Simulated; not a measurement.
# C$_{19}$O: geometry relaxation (part 2 of 2)

The same run, continued: C$_{19}$O (slab, 20 atoms in the cell); DFT PBE-D3(BJ), scalar-relativistic, plane waves, PAW, no spin polarisation; cutoff 420 eV, 2×2×1 k-mesh, Gaussian smearing of 0.02 eV. It belongs to a series of runs on one base structure; here: end point A relaxed.

Geometry of the input (Å; fractional positions):
```
7.3980  0.0000  0.0000
-3.6990  6.4069  0.0000
0.0000  0.0000  11.0000
C  0.0000  0.0000  0.0909
C  0.2222  0.1111  0.0909
C  0.0000  0.3333  0.0909
C  0.2222  0.4444  0.0909
C  -0.0000  0.6667  0.0909
C  0.2222  0.7778  0.0909
C  0.3333  0.0000  0.0909
C  0.5556  0.1111  0.0909
C  0.3333  0.3333  0.0909
C  0.5556  0.4444  0.0909
C  0.3333  0.6667  0.0909
C  0.5556  0.7778  0.0909
C  0.6667  0.0000  0.0909
C  0.8889  0.1111  0.0909
C  0.6667  0.3333  0.0909
C  0.8889  0.4444  0.0909
C  0.6667  0.6667  0.0909
C  0.8889  0.7778  0.0909
C  0.9527  0.0601  0.2182
O  0.9527  0.0601  0.3236
```

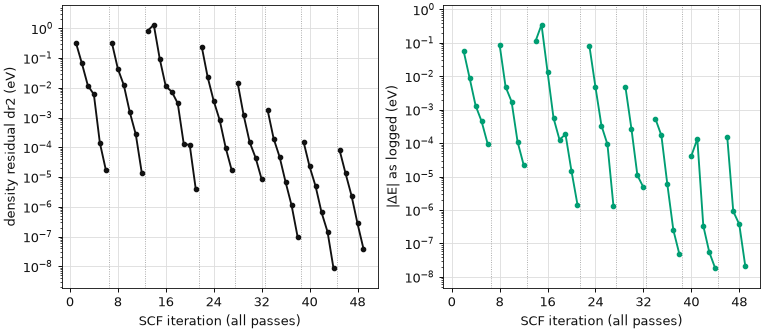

*Convergence of the self-consistent field: density residual dr2 and size of the energy change against the SCF iteration. The dotted lines part the SCF passes of the relaxation: geometry steps, rejected trials and re-solves on a re-selected basis.*

The 8 passes take 5 to 9 iterations each, 49 in all.

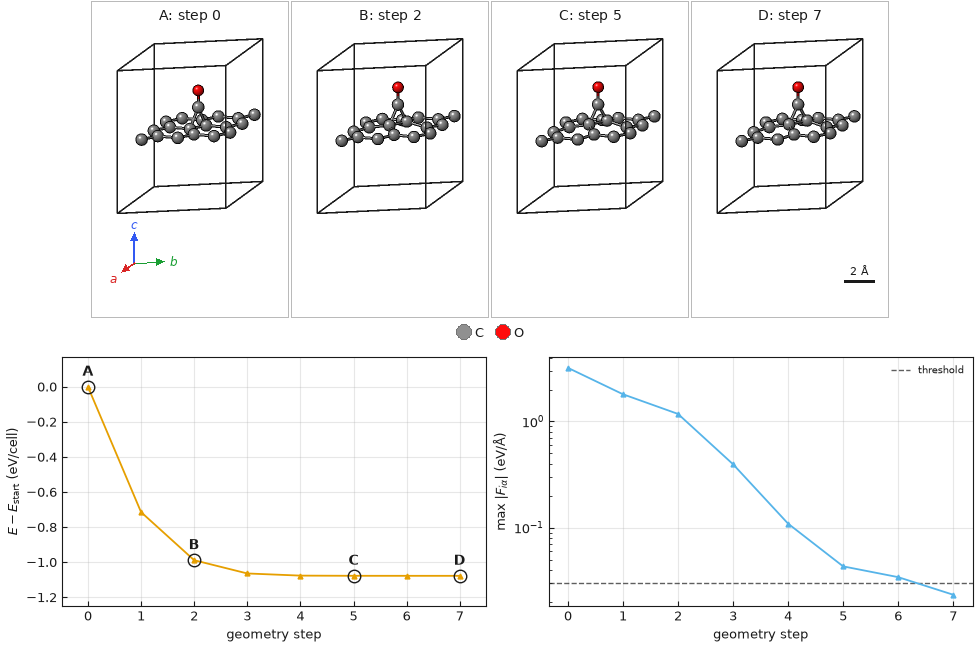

*Frames of the relaxation (ball-and-stick view of the cell of the calculation, with the vacuum cut short (origin shifted), seen slightly off an axis) above the curves, on which the letters mark them (the first geometry is step 0 here and step 1 in the log).*

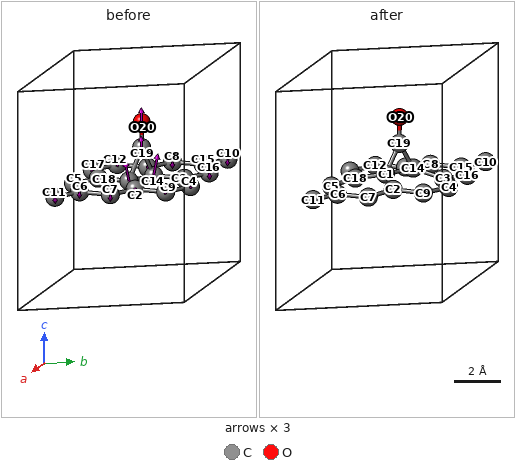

*Before (left) and after (right) the relaxation, at one scale (ball-and-stick view of the cell of the calculation, with the vacuum cut short (origin shifted), seen slightly off an axis). The pink arrows give the displacements, magnified 3 times.*

The atom that moves furthest is C1 (0.34 Å). Largest moves by element: C 0.34 Å, O 0.22 Å. The cell stays as it was. Among the contacts that change: C1–C14 1.424 → 1.588 Å, C14–C19 1.582 → 1.479 Å, C1–C19 1.561 → 1.476 Å, C13–C14 1.424 → 1.465 Å. Among the angles that change: C2–C1–C19 101.2° → 115.4°, C3–C14–C19 101.9° → 115.2°, C1–C19–C14 53.9° → 65.0°. The energy falls by 1.078 eV per cell of the calculation in 7 geometry steps. The largest force component goes from 3.2 to 0.023 eV/Å. (Atoms are counted from 1 in the order of the input.)

```
SCF converged after 5 iterations
Free energy (F): -5332.274454 eV
Harris-Foulkes:  -5332.274454 eV  (|F-HF|=2.41e-8)
Internal energy: -5332.274454 eV  (E = F + TS)
E sigma→0 (E₀):  -5332.274454 eV
Fermi energy:    -0.744013 eV
--- Per-component energies (eV) ---
  E_band       = -827.052784
  E_kinetic    = 1906.759367
  E_local      = -16322.379821  (includes V_loc(G=0)·N_el)
  E_nonlocal   = 567.497296
  E_hartree    = 7204.244324
  E_xc         = -984.847600
  E_vxc        = -1221.921888  (∫ρ·V_xc dr)
  E_paw        = -2045.989075  (= ΣΔE_a)
  E_vpaw       = -165.499829  (= ΣTr[D̂ρ^β])
  E_aug_tail   = 0.002572  (compensation charges beyond the density's cutoff)
  E_ewald      = 4344.217832
  E_disp       = -1.779349  (pairwise vdW)
  E_smearing   = -0.000000  (= −TS)
  E_closure    = -0.000000  (closes the sum)
  Σ components = -5332.274454   (vs F -5332.274454, Δ=0.00e0)
--- Forces (eV/Å), atoms counted from 1 ---
  atom   1  C      0.00570607    -0.00124486    -0.00934653
  atom   2  C     -0.00337147     0.00214618     0.00084292
  atom   3  C      0.00199174     0.00324061    -0.00129116
  atom   4  C      0.00053537    -0.00150982    -0.00064201
  atom   5  C      0.00505156     0.00275371     0.00023581
  atom   6  C     -0.00709883     0.00334163     0.00004655
  atom   7  C      0.00009617    -0.00495743     0.00079058
  atom   8  C      0.00140833     0.00618689    -0.00022322
  atom   9  C     -0.00191737     0.00046742    -0.00015570
  atom  10  C     -0.00759046     0.00466616     0.00041086
  atom  11  C      0.00948348    -0.00515278    -0.00057242
  atom  12  C      0.00094896     0.00024137    -0.00062322
  atom  13  C     -0.00100277    -0.00455399    -0.00160180
  atom  14  C      0.01140277    -0.00446941     0.00360427
  atom  15  C      0.00574828    -0.00401873     0.00051726
  atom  16  C     -0.00398933    -0.00398399     0.00030527
  atom  17  C     -0.00112872     0.00085046    -0.00017583
  atom  18  C     -0.00492237     0.00188564     0.00045994
  atom  19  C     -0.02333564     0.00864432    -0.00343625
  atom  20  O      0.01203001    -0.00458406     0.01081972
  max |Σ_I F_I| component: 5.07e-5 eV/Å
--- Relaxed structure (8 steps of the walk, 8 accepted, 0 SCFs on fresh bases) ---
  F+E_penalty+E_count = -5332.27445407 eV   max|allowed force component| = 2.334e-2 eV/Å
  atoms:
    - { symbol: C, position: [0.007273028625165585, -0.005967625116208911, 0.12092498321609679] }
    - { symbol: C, position: [0.23003402132314515, 0.11505732461185528, 0.0910506873317594] }
    - { symbol: C, position: [0.00439086969101557, 0.3406496534185214, 0.09085874110602249] }
    - { symbol: C, position: [0.22095059996046298, 0.4452975575946673, 0.08691445984719541] }
    - { symbol: C, position: [0.0003448173579975733, 0.6656074208228245, 0.0809408662430038] }
    - { symbol: C, position: [0.22347716437571383, 0.7778404049246952, 0.08131669933972119] }
    - { symbol: C, position: [0.33569835639862156, 0.0009701157894538697, 0.08093515918369869] }
    - { symbol: C, position: [0.5549207596701239, 0.11098616102472364, 0.0808248817559336] }
    - { symbol: C, position: [0.33463306445329055, 0.3315851395041116, 0.08689330960586134] }
    - { symbol: C, position: [0.5573869797965896, 0.4439309175312695, 0.08112563178069561] }
    - { symbol: C, position: [0.33327124651768647, 0.6680459472586907, 0.08126627689698974] }
    - { symbol: C, position: [0.5560195821944235, 0.7803678263934717, 0.08691762110011603] }
    - { symbol: C, position: [0.6606557657817423, -0.003071005479505264, 0.09086474195473318] }
    - { symbol: C, position: [0.8833389806809847, 0.11796471418591267, 0.12048698158424673] }
    - { symbol: C, position: [0.667190518987333, 0.3341270513375558, 0.08114040792123983] }
    - { symbol: C, position: [0.8903289285388056, 0.44638502528267415, 0.08082145000936411] }
    - { symbol: C, position: [0.6697336923754242, 0.6666846833395075, 0.08689763158845625] }
    - { symbol: C, position: [0.886262845538788, 0.7712721247037673, 0.09105889256447389] }
    - { symbol: C, position: [0.9451677938929128, 0.056078822016643305, 0.2340002678938687] }
    - { symbol: O, position: [0.9443138838397713, 0.05645924085536694, 0.3429423090765227] }
```

**Trajectory as extended XYZ (Å, eV, eV/Å), 5 of the 8 frames kept, from step=1 to step=8**
```
20
Lattice="7.3980 0.0000 0.0000 -3.6990 6.4069 0.0000 0.0000 0.0000 11.0000" Properties=species:S:1:pos:R:3:forces:R:3 step=1 energy=-5331.19691
C     0.0000    0.0000    1.0000    2.5566  -1.4186   2.2390
C     1.2330    0.7119    1.0000    2.2674   1.6113  -0.9483
C    -1.2330    2.1356    1.0000    0.2688   2.6069  -0.8670
C     0.0000    2.8475    1.0000   -0.8730   0.1375  -0.0914
C    -2.4660    4.2712    1.0000   -0.3166   0.1840   0.0254
C    -1.2330    4.9831    1.0000    0.2795  -0.1663   0.0066
C     2.4660    0.0000    1.0000   -0.3122   0.1968   0.0330
C     3.6990    0.7119    1.0000    0.3126  -0.1805   0.0238
C     1.2330    2.1356    1.0000    0.5291  -0.6903  -0.0935
C     2.4660    2.8475    1.0000    0.1633  -0.1144   0.0702
C     0.0000    4.2712    1.0000   -0.1698   0.0766   0.0635
C     1.2330    4.9831    1.0000   -0.5106   0.7416  -0.0645
C     4.9320    0.0000    1.0000   -2.0112  -1.5192  -0.7144
C     6.1650    0.7119    1.0000   -2.5423   1.5408   2.1415
C     3.6990    2.1356    1.0000   -0.2764   0.1543   0.0057
C     4.9320    2.8475    1.0000    0.3262  -0.1685   0.0300
C     2.4660    4.2712    1.0000    0.8890  -0.0480  -0.0659
C     3.6990    4.9831    1.0000   -0.2986  -2.6543  -0.7935
C     6.8256    0.3853    2.4000   -0.3067  -0.3559  -3.2016
O     6.8256    0.3853    3.5600    0.0249   0.0666   2.1990
20
Lattice="7.3980 0.0000 0.0000 -3.6990 6.4069 0.0000 0.0000 0.0000 11.0000" Properties=species:S:1:pos:R:3:forces:R:3 step=3 energy=-5332.18542
C     0.0529   -0.0242    1.2687    0.4903  -0.2971   0.4202
C     1.2769    0.7390    0.9801   -0.3572   0.2115   0.1331
C    -1.2278    2.1832    0.9828    0.3636  -0.1740   0.1111
C    -0.0034    2.8548    0.9444   -0.5172   0.1546   0.0093
C    -2.4640    4.2707    0.9255    0.1396  -0.4111  -0.0893
C    -1.2322    4.9893    0.9329    0.3074  -0.1756  -0.0343
C     2.4717    0.0088    0.9244    0.4404   0.0681  -0.0830
C     3.7018    0.7114    0.9260   -0.4276  -0.0961  -0.0814
C     1.2444    2.1345    0.9426    0.4019  -0.3844  -0.0016
C     2.4789    2.8463    0.9121    0.1543  -0.0773  -0.0293
C    -0.0035    4.2797    0.9157   -0.1747   0.1121  -0.0256
C     1.2305    4.9920    0.9483   -0.3997   0.3961   0.0082
C     4.8975   -0.0179    0.9886    0.3503  -0.2676   0.0607
C     6.1213    0.7438    1.2626   -0.4501   0.2359   0.4515
C     3.7076    2.1372    0.9307   -0.2917   0.1710  -0.0375
C     4.9405    2.8541    0.9238   -0.1515   0.4236  -0.0734
C     2.4783    4.2713    0.9459    0.5616  -0.1489  -0.0012
C     3.7045    4.9400    0.9851   -0.4105   0.1972   0.0834
C     6.7911    0.3528    2.5652   -0.0420   0.0702  -1.1783
O     6.7754    0.3519    3.7546    0.0124  -0.0083   0.3570
20
Lattice="7.3980 0.0000 0.0000 -3.6990 6.4069 0.0000 0.0000 0.0000 11.0000" Properties=species:S:1:pos:R:3:forces:R:3 step=5 energy=-5332.27324
C     0.0747   -0.0371    1.3257    0.0013  -0.0047   0.0915
C     1.2772    0.7366    1.0024   -0.0233   0.0581  -0.0139
C    -1.2280    2.1822    0.9994    0.0650   0.0318  -0.0169
C    -0.0120    2.8524    0.9544   -0.0397   0.0233   0.0040
C    -2.4585    4.2654    0.8953   -0.0037  -0.0578  -0.0176
C    -1.2236    4.9838    0.8984    0.0635  -0.0235   0.0095
C     2.4802    0.0060    0.8958    0.0483   0.0172  -0.0173
C     3.6956    0.7120    0.8935   -0.0427  -0.0304  -0.0190
C     1.2488    2.1242    0.9536    0.0451  -0.0154   0.0033
C     2.4808    2.8450    0.8913    0.0409  -0.0216   0.0070
C    -0.0039    4.2796    0.8946   -0.0437   0.0266   0.0032
C     1.2281    5.0002    0.9535   -0.0408   0.0344   0.0030
C     4.8997   -0.0182    0.9980   -0.0030  -0.0822  -0.0167
C     6.1007    0.7551    1.3175    0.0301  -0.0229   0.1091
C     3.7006    2.1408    0.8951   -0.0495   0.0420   0.0090
C     4.9357    2.8598    0.8939   -0.0073   0.0460  -0.0188
C     2.4891    4.2725    0.9527    0.0468  -0.0264   0.0021
C     3.7051    4.9420    1.0007   -0.0667  -0.0211  -0.0127
C     6.7842    0.3567    2.5727   -0.0475   0.0394  -0.0501
O     6.7675    0.3595    3.7715    0.0267  -0.0136  -0.0580
20
Lattice="7.3980 0.0000 0.0000 -3.6990 6.4069 0.0000 0.0000 0.0000 11.0000" Properties=species:S:1:pos:R:3:forces:R:3 step=6 energy=-5332.27427
C     0.0756   -0.0378    1.3318    0.0230  -0.0168  -0.0101
C     1.2764    0.7375    1.0021    0.0082  -0.0180   0.0043
C    -1.2268    2.1823    0.9990   -0.0218   0.0031   0.0010
C    -0.0121    2.8529    0.9555    0.0012  -0.0006   0.0008
C    -2.4590    4.2646    0.8908   -0.0149  -0.0017   0.0014
C    -1.2235    4.9835    0.8953    0.0141  -0.0071  -0.0010
C     2.4803    0.0060    0.8910   -0.0059   0.0126   0.0000
C     3.6952    0.7113    0.8889    0.0088  -0.0129   0.0026
C     1.2492    2.1244    0.9551    0.0053   0.0049   0.0007
C     2.4812    2.8446    0.8913    0.0282  -0.0173   0.0006
C    -0.0045    4.2797    0.8939   -0.0310   0.0169  -0.0011
C     1.2273    4.9997    0.9554    0.0033  -0.0018   0.0008
C     4.8997   -0.0199    0.9987   -0.0145   0.0208  -0.0004
C     6.0996    0.7555    1.3243   -0.0026  -0.0024   0.0064
C     3.7003    2.1407    0.8922   -0.0157   0.0098  -0.0012
C     4.9357    2.8599    0.8890    0.0148  -0.0017   0.0013
C     2.4890    4.2716    0.9549   -0.0036  -0.0054   0.0008
C     3.7036    4.9415    1.0017    0.0228   0.0031   0.0031
C     6.7844    0.3585    2.5752   -0.0432   0.0245   0.0127
O     6.7705    0.3619    3.7739    0.0235  -0.0102  -0.0229
20
Lattice="7.3980 0.0000 0.0000 -3.6990 6.4069 0.0000 0.0000 0.0000 11.0000" Properties=species:S:1:pos:R:3:forces:R:3 step=8 energy=-5332.27445
C     0.0759   -0.0382    1.3302    0.0057  -0.0012  -0.0093
C     1.2762    0.7372    1.0016   -0.0034   0.0021   0.0008
C    -1.2276    2.1825    0.9994    0.0020   0.0032  -0.0013
C    -0.0126    2.8530    0.9561    0.0005  -0.0015  -0.0006
C    -2.4595    4.2645    0.8903    0.0051   0.0028   0.0002
C    -1.2239    4.9835    0.8945   -0.0071   0.0033   0.0000
C     2.4799    0.0062    0.8903    0.0001  -0.0050   0.0008
C     3.6948    0.7111    0.8891    0.0014   0.0062  -0.0002
C     1.2491    2.1244    0.9558   -0.0019   0.0005  -0.0002
C     2.4814    2.8442    0.8924   -0.0076   0.0047   0.0004
C    -0.0056    4.2801    0.8939    0.0095  -0.0052  -0.0006
C     1.2269    4.9997    0.9561    0.0009   0.0002  -0.0006
C     4.8989   -0.0197    0.9995   -0.0010  -0.0046  -0.0016
C     6.0986    0.7558    1.3254    0.0114  -0.0045   0.0036
C     3.6999    2.1407    0.8925    0.0057  -0.0040   0.0005
C     4.9355    2.8599    0.8890   -0.0040  -0.0040   0.0003
C     2.4886    4.2714    0.9559   -0.0011   0.0008  -0.0002
C     3.7036    4.9414    1.0016   -0.0049   0.0019   0.0005
C     6.7849    0.3593    2.5740   -0.0233   0.0086  -0.0034
O     6.7772    0.3617    3.7724    0.0120  -0.0046   0.0108
```

**Key numbers**

| quantity | value |
| --- | --- |
| outcome | converged |
| electrons treated | 82 |
| free energy | −5332.2745 eV |
| Fermi energy | −0.744 eV |
| final volume | 521.38 Å³ |
| largest force (length of the vector) at the end | 0.025 eV/Å |
| hardware | 1 thread of AMD EPYC (Zen 4), 16 GiB of memory available, shared host |
| wall time | 29 s |
| peak memory | 0.68 GiB |

**Notes**

The k-point mesh may be coarse for a cell of this size, so the results may not be converged.
